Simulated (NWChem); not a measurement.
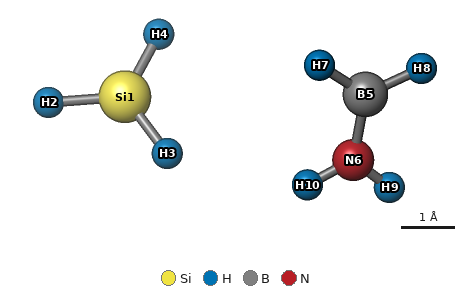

Figure 1. The structure as given in the input (ball-and-stick view, seen at a tilt; atoms are numbered from 1 in the order of the input). Bond lengths as drawn: B–H 1.20 Å, B–N 1.38 Å, H–N 1.01 Å and H–Si 1.47 Å.

Single-point calculation, with input and output: BSiNH7 (charge +1)

The run: single-point calculation of BSiNH7, charge +1. Method and program: HF/pcseg-1, RHF (NWChem 7.3.0).

## The input
```
start bh7nsi
memory stack 880 mb heap 220 mb global 1100 mb
charge 1
geometry noautosym nocenter noautoz
  Si    0.000000    0.000030    0.000000
  H     0.686900    0.675420    1.113000
  H    -0.118400   -1.467180   -0.009900
  H    -0.568500    0.791720   -1.103100
  B    -0.156090   -3.430500   -3.952590
  N    -0.712380   -4.004690   -2.821720
  H     0.874180   -2.829450   -3.851410
  H    -0.720070   -3.550140   -5.001640
  H    -1.574420   -4.522870   -2.833820
  H    -0.293230   -3.943740   -1.909470
end
basis spherical bse
  * library pcseg-1
end
scf
  thresh 1e-08
  maxiter 80
  print low
end
task scf energy
```

Run on 1 thread of Intel Xeon @ 2.50GHz (Skylake/Cascade Lake), 16 GiB of memory available, shared host.

Command:
```bash
nwchem bh7nsi.nw > bh7nsi.out
```

## Output
```
Northwest Computational Chemistry Package (NWChem) 7.3.0
             --------------------------------------------------------

           Job information
           ---------------

    nwchem branch   = 7.3.0
    use scalapack   = T
    input           = bh7nsi.nw
    prefix          = bh7nsi.
    data base       = ./bh7nsi.db
    status          = startup
    nproc           =        1

           Memory information
           ------------------

    heap     =     28835838 doubles =      220.0 Mbytes
    stack    =    115343355 doubles =      880.0 Mbytes
    global   =    144179200 doubles =     1100.0 Mbytes (distinct from heap & stack)
    total    =    288358393 doubles =     2200.0 Mbytes
    verify   = yes
    hardfail = no

           Directory information
           ---------------------

  0 permanent = .
  0 scratch   = .

                                NWChem Input Module
                                -------------------

 Scaling coordinates for geometry "geometry" by  1.889725989
 (inverse scale =  0.529177249)

                             Geometry "geometry" -> ""
                             -------------------------

 Output coordinates in angstroms (scale by  1.889725989 to convert to a.u.)

  No.       Tag          Charge          X              Y              Z
 ---- ---------------- ---------- -------------- -------------- --------------
    1 Si                  14.0000     0.00000000     0.00003000     0.00000000
    2 H                    1.0000     0.68690000     0.67542000     1.11300000
    3 H                    1.0000    -0.11840000    -1.46718000    -0.00990000
    4 H                    1.0000    -0.56850000     0.79172000    -1.10310000
    5 B                    5.0000    -0.15609000    -3.43050000    -3.95259000
    6 N                    7.0000    -0.71238000    -4.00469000    -2.82172000
    7 H                    1.0000     0.87418000    -2.82945000    -3.85141000
    8 H                    1.0000    -0.72007000    -3.55014000    -5.00164000
    9 H                    1.0000    -1.57442000    -4.52287000    -2.83382000
   10 H                    1.0000    -0.29323000    -3.94374000    -1.90947000

      Atomic Mass
      -----------

      Si                27.976930
      H                  1.007825
      B                 11.009310
      N                 14.003070

 Effective nuclear repulsion energy (a.u.)      76.3803717880

            Nuclear Dipole moment (a.u.)
            ----------------------------
        X                 Y               Z
 ---------------- ---------------- ----------------
   -14.1363787165  -113.4424242793  -100.3658605890

            XYZ format geometry
            -------------------
    10
 geometry
 Si                    0.00000000     0.00003000     0.00000000
 H                     0.68690000     0.67542000     1.11300000
 H                    -0.11840000    -1.46718000    -0.00990000
 H                    -0.56850000     0.79172000    -1.10310000
 B                    -0.15609000    -3.43050000    -3.95259000
 N                    -0.71238000    -4.00469000    -2.82172000
 H                     0.87418000    -2.82945000    -3.85141000
 H                    -0.72007000    -3.55014000    -5.00164000
 H                    -1.57442000    -4.52287000    -2.83382000
 H                    -0.29323000    -3.94374000    -1.90947000

 ==============================================================================
                                internuclear distances
 ------------------------------------------------------------------------------
       center one      |      center two      | atomic units |  angstroms
 ------------------------------------------------------------------------------
    2 H                |   1 Si               |     2.78166  |     1.47199
    3 H                |   1 Si               |     2.78170  |     1.47201
    4 H                |   1 Si               |     2.78168  |     1.47200
    6 N                |   5 B                |     2.61713  |     1.38493
    7 H                |   5 B                |     2.26212  |     1.19706
    8 H                |   5 B                |     2.26207  |     1.19704
    9 H                |   6 N                |     1.90081  |     1.00587
   10 H                |   6 N                |     1.90066  |     1.00578
 ------------------------------------------------------------------------------
                         number of included internuclear distances:          8
 ==============================================================================

 ==============================================================================
                                 internuclear angles
 ------------------------------------------------------------------------------
        center 1       |       center 2       |       center 3       |  degrees
 ------------------------------------------------------------------------------
    2 H                |   1 Si               |   3 H                |   120.00
    2 H                |   1 Si               |   4 H                |   120.01
    3 H                |   1 Si               |   4 H                |   120.00
    6 N                |   5 B                |   7 H                |   119.00
    6 N                |   5 B                |   8 H                |   119.01
    7 H                |   5 B                |   8 H                |   121.99
    5 B                |   6 N                |   9 H                |   123.23
    5 B                |   6 N                |  10 H                |   123.24
    9 H                |   6 N                |  10 H                |   113.53
 ------------------------------------------------------------------------------
                            number of included internuclear angles:          9
 ==============================================================================

 Summary of "ao basis" -> "" (spherical)
 ------------------------------------------------------------------------------
       Tag                 Description            Shells   Functions and Types
 ---------------- ------------------------------  ------  ---------------------
 *                          pcseg-1                   on all atoms

                      Basis "ao basis" -> "ao basis" (spherical)
                      -----
  [basis functions not shown]

 Summary of "ao basis" -> "ao basis" (spherical)
 ------------------------------------------------------------------------------
       Tag                 Description            Shells   Functions and Types
 ---------------- ------------------------------  ------  ---------------------
 Si                         pcseg-1                  8       18   4s3p1d
 H                          pcseg-1                  3        5   2s1p
 B                          pcseg-1                  6       14   3s2p1d
 N                          pcseg-1                  6       14   3s2p1d

                                 NWChem SCF Module
                                 -----------------

  ao basis        = "ao basis"
  functions       =    81
  atoms           =    10
  closed shells   =    16
  open shells     =     0
  charge          =   1.00
  wavefunction    = RHF
  input vectors   = atomic
  output vectors  = ./bh7nsi.movecs
  use symmetry    = F
  symmetry adapt  = F

 Forming initial guess at       0.0s

 Starting SCF solution at       0.3s

       Final RHF  results
       ------------------

         Total SCF energy =   -371.799342148960
      One-electron energy =   -656.802127246222
      Two-electron energy =    208.622413309224
 Nuclear repulsion energy =     76.380371788037

        Time for solution =      9.6s

 Task  times  cpu:        9.9s     wall:        9.9s
 Total times  cpu:        9.9s     wall:        9.9s
```

## Key numbers

```json
{"quantity": "outcome", "value": "converged"}
{"quantity": "total energy", "value": "−371.799342 hartree"}
{"quantity": "basis functions", "value": "81"}
{"quantity": "wall time", "value": "11 s"}
{"quantity": "peak memory", "value": "0.1 GiB"}
```
